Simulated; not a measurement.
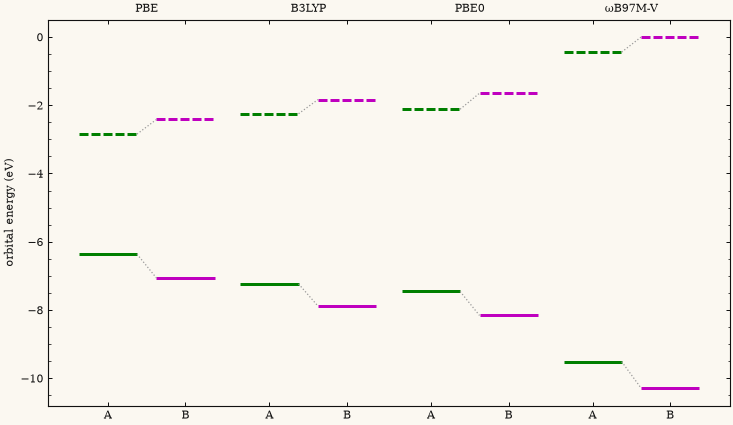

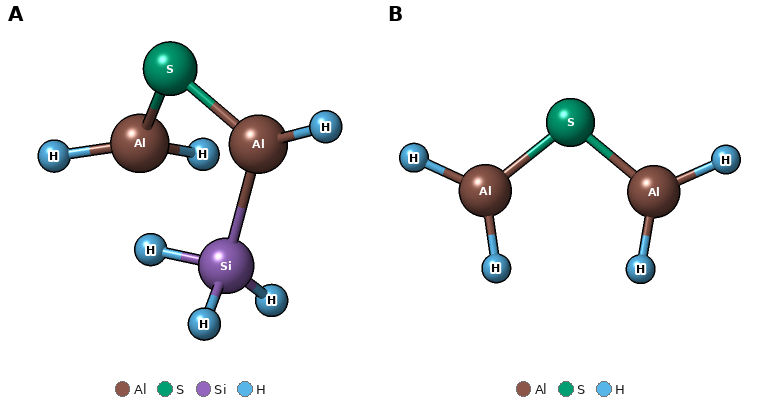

One change: A, Al₂SiH₆S (SMILES [AlH2][S][AlH][SiH3]), becomes B, Al₂H₄S (SMILES [AlH2][S][AlH2]). SiH₃ on Al is replaced by H. HOMO (solid) and LUMO (dashed) computed in def2-TZVPP at PBE0-D4/def2-TZVP geometries, both minima by their frequencies, gas phase.

### What does the change do to HOMO and LUMO?

PBE: the HOMO falls by 0.70 eV, the LUMO rises by 0.43 eV, and the separation goes from 3.52 to 4.64 eV. B3LYP: the HOMO falls by 0.65 eV, the LUMO rises by 0.42 eV, and the separation goes from 4.99 to 6.05 eV. PBE0: the HOMO falls by 0.70 eV, the LUMO rises by 0.47 eV, and the separation goes from 5.34 to 6.51 eV. ωB97M-V: the HOMO falls by 0.77 eV, the LUMO rises by 0.44 eV, and the separation goes from 9.07 to 10.29 eV.

### Do the functionals agree on the effect?

They agree on the direction for both levels; the HOMO shift lies between −0.77 and −0.65 eV and the LUMO shift between 0.42 and 0.47 eV, while the separations themselves differ by up to 5.6 eV between functionals.

Note: one conformer of each flexible molecule.
